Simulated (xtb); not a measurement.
**Si2H4SClF: frequency calculation**

Si2H4SClF, computed with GFN-FF, ALPB solvent benzaldehyde (xtb 6.7.1).

The geometry was optimised with GFN-FF/ALPB(benzaldehyde).

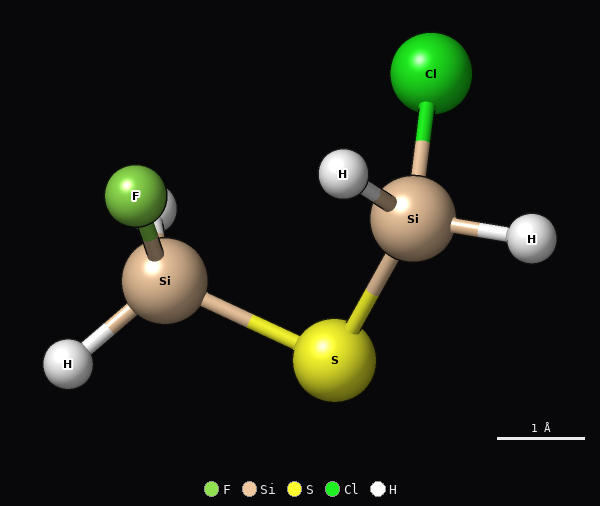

**Figure 1.** The structure (ball-and-stick view, seen at a tilt).

### Summary

```json
{"quantity": "outcome", "value": "converged"}
{"quantity": "total energy", "value": "−0.725594 hartree"}
{"quantity": "dispersion energy", "value": "−0.006022 hartree"}
{"quantity": "solvation energy", "value": "−0.006249 hartree"}
{"quantity": "zero-point energy", "value": "0.035965 hartree"}
{"quantity": "dipole moment", "value": "2.26 D"}
{"quantity": "wavenumbers, lowest and highest", "value": "17 and 2138 cm⁻¹"}
{"quantity": "hardware", "value": "1 thread of Arm Neoverse V1, 24 GiB of memory available, shared host"}
{"quantity": "peak memory", "value": "0.074 GiB"}
```

### The input (mol.xyz)
```
9
ClFH4SSi2
F     -1.32383700     1.12229600     0.16796100
Si    -1.22868100    -0.01216700    -0.95971200
S      0.02871200    -1.66439700    -0.35621100
Si     1.32784600    -0.50502000     0.93047400
Cl     2.49892700     0.78644000    -0.21421200
H     -0.74912300     0.68725800    -2.15477800
H     -2.61719100    -0.38329200    -1.24848100
H      0.63841600     0.40848200     1.85034300
H      2.31876700    -1.26059600     1.70756000
```

Launch command:
```bash
xtb mol.xyz --cma --alpb benzaldehyde --hess --gff --parallel 1 > xtb.out
```

### Log
```
* xtb version 6.7.1
   ID    Z sym.   atoms
    1    9 F      1
    2   14 Si     2, 4
    3   16 S      3
    4   17 Cl     5
    5    1 H      6-9

           -------------------------------------------------
          |                Calculation Setup                |
           -------------------------------------------------

          program call               : xtb mol.xyz --cma --alpb benzaldehyde --hess --gff --parallel 1
          coordinate file            : mol.xyz
          omp threads                :                     1

          ==================== Thresholds ====================
          CN  :   150.00000
          rep :   500.00000
          disp:  2500.00000
          HB1 :   250.00000
          HB2 :   450.00000

          Pauling EN used:
          Z : 1  EN :  2.20
          Z : 9  EN :  3.98
          Z :14  EN :  1.90
          Z :16  EN :  2.58
          Z :17  EN :  3.16
          electric field strengths (au): 0.000

           -------------------------------------------------
          |           Force Field Initialization            |
           -------------------------------------------------

          distances ...
          ----------------------------------------
          generating topology and atomic info file ...
          pair mat ...
          computing topology distances matrix with Floyd-Warshall algo ...
          making topology EEQ charges ...
          #fragments for EEQ constrain: 1
          ----------------------------------------
          generating topology and atomic info file ...
          pair mat ...
          computing topology distances matrix with Floyd-Warshall algo ...
          making topology EEQ charges ...
          #fragments for EEQ constrain: 1
          rings ...
          # BATM   30
          # H in HB   4

  atom   neighbors  erfCN metchar sp-hybrid imet pi  qest     coordinates
    1  F       1    0.98   0.00         0    0    0  -0.321   -1.973264   -2.553162   -0.784750
    2  Si      4    3.49   0.04         3    0    0   0.273   -2.367677   -0.587973    1.485034
    3  S       2    1.90   0.00         3    0    0  -0.093   -0.206846    2.839784    0.959270
    4  Si      4    3.49   0.04         3    0    0   0.164    2.825633    1.115396   -1.178437
    5  Cl      1    0.97   0.00         0    0    0  -0.128    4.933810   -1.265059    1.150027
    6  H       1    0.96   0.01         0    0    0   0.022   -1.681869   -1.997225    3.768018
    7  H       1    0.96   0.01         0    0    0   0.022   -5.106233   -0.199520    1.639698
    8  H       1    0.96   0.01         0    0    0   0.031    2.010096   -0.580459   -3.217565
    9  H       1    0.96   0.01         0    0    0   0.031    4.732493    2.840430   -2.222370

          #atoms :   9
          #bonds :   8
          #angl  :   13
          #tors  :   6
          #nmol  :   1
          #optfrag :   1
           -------------------------------------------------
          |                   G F N - F F                   |
          |          A general generic force-field          |
          |                  Version 1.0.3                  |
           -------------------------------------------------
      * Solvation model:               ALPB
        Solvent                        benzaldehyde
        Parameter file                 internal GFN-FF/ALPB
        Dielectric constant                1.8220E+01
        Reference state                gsolv [1 M gas/solution]
        Free energy shift                  3.1206E-04 Eh       1.9582E-01 kcal/mol
        Temperature                        2.9815E+02 K
        Density                            1.0400E+00 kg/L
        Solvent mass                       1.0612E+02 g/mol
        Interaction kernel             P16
        Born radius scaling (c1)           1.9463E+00
        Born radii integrator          GBOBC
        Born offset                        0.0000E+00 a0       0.0000E+00 AA
        H-bond correction              true
        Ion screening                  false
        Surface tension                    1.0000E-05 Eh       1.5569E+01 dyn/cm
        Grid points                               230 per atom
          Number of HB bonds (bound hydrogen)     32
          Number of HB bonds (unbound hydrogen)   4
          Number of XB bonds                      1

 E+G (total)                   0 d,  0 h,  0 min,  0.000 sec
 distance/D3 list               ...        0 min,  0.000 sec (  0.609%)
 non bonded repulsion           ...        0 min,  0.000 sec (  3.174%)
 dCN                            ...        0 min,  0.000 sec (  2.119%)
 EEQ energy and q               ...        0 min,  0.000 sec (  7.459%)
 D3                             ...        0 min,  0.000 sec (  4.728%)
 EEQ gradient                   ...        0 min,  0.000 sec ( 14.093%)
 bonds                          ...        0 min,  0.000 sec (  4.636%)
 bend and torsion               ...        0 min,  0.000 sec (  6.580%)
 bonded ATM                     ...        0 min,  0.000 sec (  1.900%)
 HB/XB (incl list setup)        ...        0 min,  0.000 sec ( 14.790%)
 GBSA                           ...        0 min,  0.000 sec ( 46.253%)

         :::::::::::::::::::::::::::::::::::::::::::::::::::::
         ::                     SUMMARY                     ::
         :::::::::::::::::::::::::::::::::::::::::::::::::::::
         :: total energy              -0.725594306764 Eh    ::
         :: total w/o Gsolv           -0.719344916317 Eh    ::
         :: w/o Gsasa/hb/shift        -0.722525473690 Eh    ::
         :: gradient norm              0.000039240509 Eh/a0 ::
         ::.................................................::
         :: bond energy               -0.737100083914 Eh    ::
         :: angle energy               0.026714774543 Eh    ::
         :: torsion energy             0.000037601985 Eh    ::
         :: repulsion energy           0.038084695817 Eh    ::
         :: electrostat energy        -0.040331719831 Eh    ::
         :: dispersion energy         -0.006021569554 Eh    ::
         :: HB energy                 -0.000000014045 Eh    ::
         :: XB energy                  0.000000000000 Eh    ::
         :: bonded atm energy         -0.000728601318 Eh    ::
         :: external energy            0.000000000000 Eh    ::
         :: -> Gsolv                  -0.006249390447 Eh    ::
         ::    -> Gborn               -0.003180557374 Eh    ::
         ::    -> Gsasa               -0.003361777242 Eh    ::
         ::    -> Ghb                 -0.000019120618 Eh    ::
         ::    -> Gshift               0.000312064786 Eh    ::
         :: add. restraining           0.000000000000 Eh    ::
         :: total charge               0.000000000000 e     ::
         :::::::::::::::::::::::::::::::::::::::::::::::::::::

           -------------------------------------------------
          |                Numerical Hessian                |
           -------------------------------------------------
step length          :   0.00500
SCC accuracy         :   0.30000
Hessian scale factor :   1.00000
frozen atoms in %    :   0.00000    0
RMS gradient         :   0.00004
estimated CPU  time      0.00 min

writing file <hessian>, containing the non-mass-weighted Hessian matrix in atomic units (Eₕ/Bohr²).

 projected vibrational frequencies (cm⁻¹)
eigval :       -0.00    -0.00    -0.00    -0.00     0.00     0.00
eigval :       16.87    33.39    58.16   121.84   159.87   265.59
eigval :      275.10   390.21   413.57   420.78   560.23   624.28
eigval :      632.92   649.16   651.88   655.36   866.45  2126.42
eigval :     2129.95  2136.39  2138.47
           -------------------------------------------------
          |                Property Printout                |
           -------------------------------------------------

molecular dipole:
                 x           y           z       tot (Debye)
Molecule has no symmetry elements
It seems to be the C1 point group
 q only:       -0.133       0.870       0.136       2.264
           -------------------------------------------------
          |               Frequency Printout                |
           -------------------------------------------------
 projected vibrational frequencies (cm⁻¹)
eigval :       -0.00    -0.00    -0.00    -0.00     0.00     0.00
eigval :       16.87    33.39    58.16   121.84   159.87   265.59
eigval :      275.10   390.21   413.57   420.78   560.23   624.28
eigval :      632.92   649.16   651.88   655.36   866.45  2126.42
eigval :     2129.95  2136.39  2138.47
 reduced masses (amu)
    1:      9.80    2:     14.44    3:     14.84    4:     15.94    5:     13.72    6:     12.42
    7:      6.66    8:      4.43    9:      5.53   10:     17.33   11:     12.32   12:      1.32
   13:      1.24   14:      3.37   15:      3.19   16:      3.68   17:      1.57   18:      1.07
   19:      1.76   20:      1.06   21:      1.05   22:      1.08   23:     12.73   24:      1.06
   25:      1.06   26:      1.04   27:      1.04
 IR intensities (km·mol⁻¹)
    1:      0.30    2:      0.18    3:      0.00    4:      0.37    5:      0.47    6:      0.25
    7:      1.77    8:      7.95    9:      3.35   10:      1.66   11:      3.11   12:      0.34
   13:      0.28   14:      0.39   15:      3.47   16:      0.77   17:      0.75   18:      0.32
   19:      0.61   20:      0.18   21:      0.36   22:      0.35   23:      1.10   24:     16.77
   25:     23.56   26:     79.86   27:     31.72
 Raman intensities (Ä⁴*amu⁻¹)
    1:      0.00    2:      0.00    3:      0.00    4:      0.00    5:      0.00    6:      0.00
    7:      0.00    8:      0.00    9:      0.00   10:      0.00   11:      0.00   12:      0.00
   13:      0.00   14:      0.00   15:      0.00   16:      0.00   17:      0.00   18:      0.00
   19:      0.00   20:      0.00   21:      0.00   22:      0.00   23:      0.00   24:      0.00
   25:      0.00   26:      0.00   27:      0.00
 output can be read by thermo (or use thermo option).
 writing <g98.out> molden fake output.
 recommended (thermochemical) frequency scaling factor: 1.0
           -------------------------------------------------
          |             Thermodynamic Functions             |
           -------------------------------------------------

c1  symmetry found (for desy threshold:  0.10E+00) used in thermo

          ...................................................
          :                      SETUP                      :
          :.................................................:
          :  # frequencies                          21      :
          :  # imaginary freq.                       0      :
          :  linear?                             false      :
          :  only rotor calc.                    false      :
          :  symmetry                               c1      :
          :  rotational number                       1      :
          :  scaling factor                  1.0300000      :
          :  rotor cutoff                   50.0000000 cm⁻¹ :
          :  imag. cutoff                  -20.0000000 cm⁻¹ :
          :.................................................:

    mode    ω/cm⁻¹     T·S(HO)/kcal·mol⁻¹    T·S(FR)/kcal·mol⁻¹   T·S(vib)
   ------------------------------------------------------------------------
       1     17.37    -2.06134 (  1.44%)    -1.36890 ( 98.56%)    -1.37885
       2     34.39    -1.65733 ( 18.28%)    -1.16704 ( 81.72%)    -1.25668
       3     59.90    -1.32986 ( 67.32%)    -1.00278 ( 32.68%)    -1.22298
       4    125.49    -0.89862 ( 97.54%)    -0.78383 (  2.46%)    -0.89580
       5    164.67    -0.74403 ( 99.16%)    -0.70337 (  0.84%)    -0.74369
       6    273.56    -0.46918 ( 99.89%)    -0.55304 (  0.11%)    -0.46927
       7    283.36    -0.45119 ( 99.90%)    -0.54261 (  0.10%)    -0.45128
   ------------------------------------------------------------------------

   temp. (K)  partition function   enthalpy   heat capacity  entropy
                                   cal/mol     cal/K/mol   cal/K/mol   J/K/mol
 298.15  VIB  0.485E+04             4099.906     21.453     26.615
         ROT  0.466E+06              888.727      2.981     28.917
         INT  0.226E+10             4988.634     24.434     55.532
         TR   0.544E+26             1481.212      4.968     40.861
         TOT                        6469.8460    29.4023    96.3923   403.3055

       T/K    H(0)-H(T)+PV         H(T)/Eh          T*S/Eh         G(T)/Eh
   ------------------------------------------------------------------------
    298.15    0.103104E-01    0.462750E-01    0.457991E-01    0.475906E-03
   ------------------------------------------------------------------------

         :::::::::::::::::::::::::::::::::::::::::::::::::::::
         ::                  THERMODYNAMIC                  ::
         :::::::::::::::::::::::::::::::::::::::::::::::::::::
         :: total free energy          -0.725118400036 Eh   ::
         ::.................................................::
         :: total energy               -0.725594306466 Eh   ::
         :: zero point energy           0.035964651800 Eh   ::
         :: G(RRHO) w/o ZPVE           -0.035488745370 Eh   ::
         :: G(RRHO) contrib.            0.000475906430 Eh   ::
         :::::::::::::::::::::::::::::::::::::::::::::::::::::

           -------------------------------------------------
          | TOTAL ENERGY               -0.725594306466 Eh   |
          | TOTAL ENTHALPY             -0.679319298725 Eh   |
          | TOTAL FREE ENERGY          -0.725118400036 Eh   |
          | GRADIENT NORM               0.000039240581 Eh/α |
           -------------------------------------------------
########################################################################
[WARNING] Runtime exception occurred
-1- gfnff_setup: Could not read topology file.
########################################################################

------------------------------------------------------------------------
------------------------------------------------------------------------
 total:
 *  cpu-time:     0 d,  0 h,  0 min,  0.009 sec
 * ratio c/w:     1.000 speedup
 SCF:
 *  cpu-time:     0 d,  0 h,  0 min,  0.000 sec
 * ratio c/w:     1.001 speedup
 analytical hessian:
 *  cpu-time:     0 d,  0 h,  0 min,  0.006 sec
 * ratio c/w:     1.000 speedup
```

### File vibspectrum
```
$vibrational spectrum
#  mode     symmetry     wave number   IR intensity    selection rules
#                         cm**(-1)      (km*mol⁻¹)        IR
     1                      -0.00         0.00000          -
     2                      -0.00         0.00000          -
     3                      -0.00         0.00000          -
     4                      -0.00         0.00000          -
     5                       0.00         0.00000          -
     6                       0.00         0.00000          -
     7        a             16.87         1.76617         YES
     8        a             33.39         7.94624         YES
     9        a             58.16         3.34604         YES
    10        a            121.84         1.66171         YES
    11        a            159.87         3.11167         YES
    12        a            265.59         0.33955         YES
    13        a            275.10         0.28471         YES
    14        a            390.21         0.39421         YES
    15        a            413.57         3.46864         YES
    16        a            420.78         0.77335         YES
    17        a            560.23         0.74861         YES
    18        a            624.28         0.32255         YES
    19        a            632.92         0.61126         YES
    20        a            649.16         0.18001         YES
    21        a            651.88         0.36485         YES
    22        a            655.36         0.34570         YES
    23        a            866.45         1.10324         YES
    24        a           2126.42        16.76795         YES
    25        a           2129.95        23.56283         YES
    26        a           2136.39        79.85582         YES
    27        a           2138.47        31.72087         YES
$end
```

### Standard error
```
normal termination of xtb
```

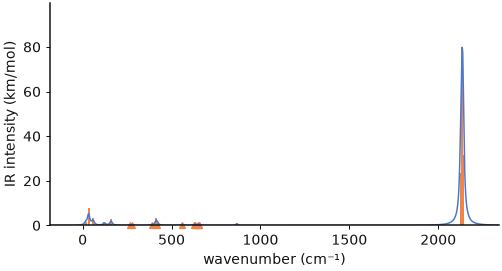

**Figure 2.** Harmonic infrared spectrum, unscaled: sticks (degenerate modes added up, dark ones marked on the axis) with a Lorentzian envelope of 16 cm⁻¹ full width, scaled to the tallest stick. 21 modes from 17 to 2138 cm⁻¹, none imaginary. The strongest line is at 2136 cm⁻¹ (80 km/mol).
